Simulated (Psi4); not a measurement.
## Run report: SiH, single-point calculation

System: SiH, multiplicity 2.
Method: MP2/def2-TZVPPD, UHF (Psi4 1.11).

The geometry comes from this level: PBE0-D4/def2-TZVP.

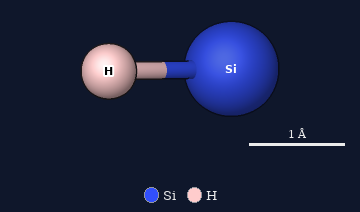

**Figure 1.** The structure (ball-and-stick view, seen at a tilt).

## Input (input.inp)
```
memory 1.6 GB

molecule mol {
  0 2
  Si     0.000000     0.000000    -0.007580
  H      0.000000     0.000000     1.524140
  symmetry c1
}

set globals {
  basis           def2-TZVPPD
  reference       uhf
  puream          true
  scf_type        df
  num_frozen_docc 5
  maxiter         100
}

result, w = energy("mp2", return_wfn=True)
print_variables()
```

Hardware: 1 thread of AMD EPYC (Zen 3), 24 GiB of memory available, shared host.

Launched with:
```bash
psi4 -n 1 input.inp input.out
```

## Output
```
Psi4 1.11 release

   => Loading Basis Set <=

    Name: DEF2-TZVPPD
    Role: ORBITAL
    Keyword: BASIS

         ---------------------------------------------------------
                                   SCF
                              UHF Reference
                        1 Threads,   1525 MiB Core
         ---------------------------------------------------------

  ==> Geometry <==

    Molecular point group: c1
    Full point group: C_inf_v

    Geometry (in Angstrom), charge = 0, multiplicity = 2:

       Center              X                  Y                   Z               Mass
    ------------   -----------------  -----------------  -----------------  -----------------
         SI           0.000000000000     0.000000000000    -0.053259237182    27.976926534650
         H            0.000000000000     0.000000000000     1.478460762818     1.007825032230

  Running in c1 symmetry.

  Rotational constants: A = ************  B =      7.38622  C =      7.38622 [cm^-1]
  Rotational constants: A = ************  B = 221433.26922  C = 221433.26922 [MHz]
  Nuclear repulsion =    4.836707067466639

  Charge       = 0
  Multiplicity = 2
  Electrons    = 15
  Nalpha       = 8
  Nbeta        = 7

  ==> Algorithm <==

  SCF Algorithm Type is DF.
  DIIS enabled.
  MOM disabled.
  Fractional occupation disabled.
  Guess Type is SAD.
  Energy threshold   = 1.00e-08
  Density threshold  = 1.00e-08
  Integral threshold = 1.00e-12

  ==> Primary Basis <==

  Basis Set: DEF2-TZVPPD
    Blend: DEF2-TZVPPD
    Number of shells: 23
    Number of basis functions: 65
    Number of Cartesian functions: 73
    Spherical Harmonics?: true
    Max angular momentum: 3

   => Loading Basis Set <=

    Name: (DEF2-TZVPPD AUX)
    Role: JKFIT
    Keyword: DF_BASIS_SCF

  ==> Integral Setup <==

  DFHelper Memory: AOs need 0.006 GiB; user supplied 1.118 GiB.
  SCF_SUBTYPE=INCORE selected. In-core MEM_DF algorithm will be used.
  Using in-core AOs.

  ==> MemDFJK: Density-Fitted J/K Matrices <==

    J tasked:                   Yes
    K tasked:                   Yes
    wK tasked:                   No
    Memory [MiB]:              1144
    Algorithm:                 Core
    Schwarz Cutoff:           1E-12
    Mask sparsity (%):       0.0000
    Fitting Condition:        1E-10

   => Auxiliary Basis Set <=

  Basis Set: (DEF2-TZVPPD AUX)
    Blend: DEF2-UNIVERSAL-JKFIT
    Number of shells: 44
    Number of basis functions: 146
    Number of Cartesian functions: 175
    Spherical Harmonics?: true
    Max angular momentum: 4

  Minimum eigenvalue in the overlap matrix is 1.7489018335E-03.
  Reciprocal condition number of the overlap matrix is 3.9313464020E-04.
    Using symmetric orthogonalization.

  ==> Pre-Iterations <==

  SCF Guess: Superposition of Atomic Densities via on-the-fly atomic UHF (no occupation information).

   -------------------------
    Irrep   Nso     Nmo
   -------------------------
     A         65      65
   -------------------------
    Total      65      65
   -------------------------

  ==> Iterations <==

                           Total Energy        Delta E     RMS |[F,P]|

   @DF-UHF iter SAD:  -288.82085921314030   -2.88821e+02   0.00000e+00
   @DF-UHF iter   1:  -289.42307715994713   -6.02218e-01   2.28818e-03 DIIS/ADIIS
   @DF-UHF iter   2:  -289.43234702241398   -9.26986e-03   6.31002e-04 DIIS/ADIIS
   @DF-UHF iter   3:  -289.43368894335197   -1.34192e-03   2.47637e-04 DIIS/ADIIS
   @DF-UHF iter   4:  -289.43424999086659   -5.61048e-04   7.46165e-05 DIIS
   @DF-UHF iter   5:  -289.43431714376612   -6.71529e-05   2.49637e-05 DIIS
   @DF-UHF iter   6:  -289.43432526416262   -8.12040e-06   1.45022e-05 DIIS
   @DF-UHF iter   7:  -289.43432886256539   -3.59840e-06   7.18366e-06 DIIS
   @DF-UHF iter   8:  -289.43432984833265   -9.85767e-07   1.69923e-06 DIIS
   @DF-UHF iter   9:  -289.43432988760048   -3.92678e-08   3.99518e-07 DIIS
   @DF-UHF iter  10:  -289.43432988928384   -1.68336e-09   9.53281e-08 DIIS
   @DF-UHF iter  11:  -289.43432988937417   -9.03242e-11   2.38047e-08 DIIS
   @DF-UHF iter  12:  -289.43432988937991   -5.74119e-12   3.88163e-09 DIIS
  Energy and wave function converged.

  ==> Post-Iterations <==

   @Spin Contamination Metric:   2.343842495E-02
   @S^2 Expected:                7.500000000E-01
   @S^2 Observed:                7.734384250E-01
   @S   Expected:                5.000000000E-01
   @S   Observed:                5.000000000E-01

    Orbital Energies [Eh]
    ---------------------

    Alpha Occupied:

       1A    -68.807559     2A     -6.154103     3A     -4.264563
       4A     -4.254139     5A     -4.252417     6A     -0.655578
       7A     -0.388832     8A     -0.297379

    Alpha Virtual:

       9A     -0.000267    10A      0.075638    11A      0.128695
      12A      0.150070    13A      0.150583    14A      0.150851
      15A      0.152679    16A      0.171285    17A      0.261370
      18A      0.285911    19A      0.311939    20A      0.330301
      21A      0.330578    22A      0.429656    23A      0.438785
      24A      0.442175    25A      0.466513    26A      0.476465
      27A      0.491688    28A      0.586795    29A      0.754481
      30A      1.073895    31A      1.078514    32A      1.177040
      33A      1.187207    34A      1.187212    35A      1.200058
      36A      1.200345    37A      1.233497    38A      1.233640
      39A      1.263814    40A      1.270196    41A      1.400451
      42A      1.428027    43A      1.428706    44A      1.525272
      45A      1.531926    46A      1.679508    47A      1.855576
      48A      3.050642    49A      3.571388    50A      3.571401
      51A      3.817164    52A      3.822676    53A      4.040872
      54A      4.302338    55A      4.307043    56A      4.724193
      57A      4.778784    58A      4.778940    59A      4.894277
      60A      4.906787    61A      5.156735    62A      6.576174
      63A      6.579699    64A      7.024009    65A     10.941884

    Beta Occupied:

       1A    -68.802121     2A     -6.147996     3A     -4.251385
       4A     -4.250209     5A     -4.237955     6A     -0.600964
       7A     -0.366314

    Beta Virtual:

       8A      0.011889     9A      0.055704    10A      0.081236
      11A      0.135260    12A      0.153066    13A      0.164413
      14A      0.164667    15A      0.166886    16A      0.173308
      17A      0.270212    18A      0.317933    19A      0.332212
      20A      0.341730    21A      0.355680    22A      0.434941
      23A      0.476822    24A      0.485792    25A      0.487765
      26A      0.505175    27A      0.507808    28A      0.593368
      29A      0.763292    30A      1.074884    31A      1.095331
      32A      1.180240    33A      1.222296    34A      1.222975
      35A      1.223185    36A      1.223362    37A      1.258211
      38A      1.262209    39A      1.264161    40A      1.292980
      41A      1.409669    42A      1.432216    43A      1.469055
      44A      1.527305    45A      1.557904    46A      1.684239
      47A      1.856073    48A      3.050498    49A      3.572394
      50A      3.572450    51A      3.816062    52A      3.824890
      53A      4.040180    54A      4.301241    55A      4.307208
      56A      4.724410    57A      4.783893    58A      4.784193
      59A      4.894476    60A      4.912689    61A      5.160947
      62A      6.578827    63A      6.603477    64A      7.026396
      65A     10.949093

    Final Occupation by Irrep:
              A
    DOCC [     7 ]
    SOCC [     1 ]
    NA   [     8 ]
    NB   [     7 ]

  @DF-UHF Final Energy:  -289.43432988937991

   => Energetics <=

    Nuclear Repulsion Energy =              4.8367070674666390
    One-Electron Energy =                -410.8105617923683894
    Two-Electron Energy =                 116.5395248355218598
    Total Energy =                       -289.4343298893799101

  UHF NO Occupations:
  HONO-2 :    6  A 1.9997693
  HONO-1 :    7  A 1.9884496
  HONO-0 :    8  A 1.0000000
  LUNO+0 :    9  A 0.0115504
  LUNO+1 :   10  A 0.0002307
  LUNO+2 :   11  A 0.0000043
  LUNO+3 :   12  A 0.0000003

Computation Completed

Properties will be evaluated at   0.000000,   0.000000,   0.000000 [a0]

Properties computed using the SCF density matrix

 Multipole Moments:

 ------------------------------------------------------------------------------------
     Multipole            Electronic (a.u.)      Nuclear  (a.u.)        Total (a.u.)
 ------------------------------------------------------------------------------------

 L = 1.  Multiply by 2.5417464519 to convert [e a0] to [Debye]
 Dipole X            :          0.0000000            0.0000000            0.0000000
 Dipole Y            :         -0.0000000            0.0000000           -0.0000000
 Dipole Z            :         -1.3039842            1.3848507            0.0808665
 Magnitude           :                                                    0.0808665

 ------------------------------------------------------------------------------------

	total time  =          1 seconds =       0.02 minutes

  //>>>>>>>>>>>>>>>>>>>>>>>>>>>>>>>>>>>//
  //               DFMP2               //
  //<<<<<<<<<<<<<<<<<<<<<<<<<<<<<<<<<<<//

   => Loading Basis Set <=

    Name: (DEF2-TZVPPD AUX)
    Role: RIFIT
    Keyword: DF_BASIS_MP2

	 --------------------------------------------------------
	                          DF-MP2
	      2nd-Order Density-Fitted Moller-Plesset Theory
	              UMP2 Wavefunction,   1 Threads

	 --------------------------------------------------------

	 --------------------------------------------------------
	                 NBF =    65, NAUX =   178
	 --------------------------------------------------------
	   CLASS    FOCC     OCC    AOCC    AVIR     VIR    FVIR
	   ALPHA       5       8       3      57      57       0
	    BETA       5       7       2      58      58       0
	 --------------------------------------------------------

	-----------------------------------------------------------
	 ==================> DF-MP2 Energies <====================
	-----------------------------------------------------------
	 Reference Energy          =    -289.4343298893799101 [Eh]
	 Singles Energy            =      -0.0000000000000000 [Eh]
	 Same-Spin Energy          =      -0.0096457709291494 [Eh]
	 Opposite-Spin Energy      =      -0.0713400704468755 [Eh]
	 Correlation Energy        =      -0.0809858413760249 [Eh]
	 Total Energy              =    -289.5153157307559582 [Eh]
	-----------------------------------------------------------
	 ================> DF-SCS-MP2 Energies <==================
	-----------------------------------------------------------
	 SCS Same-Spin Scale       =       0.3333333333333333 [-]
	 SCS Opposite-Spin Scale   =       1.2000000000000000 [-]
	 SCS Same-Spin Energy      =      -0.0032152569763831 [Eh]
	 SCS Opposite-Spin Energy  =      -0.0856080845362506 [Eh]
	 SCS Correlation Energy    =      -0.0888233415126337 [Eh]
	 SCS Total Energy          =    -289.5231532308925466 [Eh]
	-----------------------------------------------------------

	total time  =          0 seconds =       0.00 minutes

  Variable Map:
  ----------------------------------------------------------------------------
  "CURRENT CORRELATION ENERGY"           =>      -0.080985841376
  "CURRENT ENERGY"                       =>    -289.515315730756
  "CURRENT REFERENCE ENERGY"             =>    -289.434329889380
  "CUSTOM SCS-MP2 CORRELATION ENERGY"    =>      -0.088823341513
  "CUSTOM SCS-MP2 TOTAL ENERGY"          =>    -289.523153230893
  "DD SOLVATION ENERGY"                  =>       0.000000000000
  "HF KINETIC ENERGY"                    =>     289.420953364302
  "HF POTENTIAL ENERGY"                  =>    -578.855283253682
  "HF TOTAL ENERGY"                      =>    -289.434329889380
  "HF VIRIAL RATIO"                      =>       2.000046218233
  "MP2 CORRELATION ENERGY"               =>      -0.080985841376
  "MP2 DOUBLES ENERGY"                   =>      -0.080985841376
  "MP2 OPPOSITE-SPIN CORRELATION ENERGY" =>      -0.071340070447
  "MP2 SAME-SPIN CORRELATION ENERGY"     =>      -0.009645770929
  "MP2 SINGLES ENERGY"                   =>      -0.000000000000
  "MP2 TOTAL ENERGY"                     =>    -289.515315730756
  "NUCLEAR REPULSION ENERGY"             =>       4.836707067467
  "ONE-ELECTRON ENERGY"                  =>    -410.810561792368
  "PCM POLARIZATION ENERGY"              =>       0.000000000000
  "PE ENERGY"                            =>       0.000000000000
  "SCF ITERATION ENERGY"                 =>    -289.434329889380
  "SCF ITERATIONS"                       =>      12.000000000000
  "SCF TOTAL ENERGY"                     =>    -289.434329889380
  "SCS-MP2 CORRELATION ENERGY"           =>      -0.088823341513
  "SCS-MP2 TOTAL ENERGY"                 =>    -289.523153230893
  "TWO-ELECTRON ENERGY"                  =>     116.539524835522

  Array Variable Map:
  ----------------------------------------------------------------------------
  "CURRENT DIPOLE"                       =>       0.000000000854 ... 0.080866518068 1 by 3
  "SCF DIPOLE"                           =>       0.000000000854 ... 0.080866518068 1 by 3
  "SCF TOTAL ENERGIES"                   =>    -288.820859213140 ... -289.434329889380 1 by 13

    Psi4 run time: 0:00:00.90
```

## Key numbers

- outcome: converged
- total energy: −289.515316 hartree
- SCF energy: −289.434330 hartree
- MP2 energy: −289.515316 hartree
- correlation energy: −0.080986 hartree
- basis functions: 65
- ⟨S²⟩: 0.773
- wall time: 2.1 s
- peak memory: 0.2 GiB
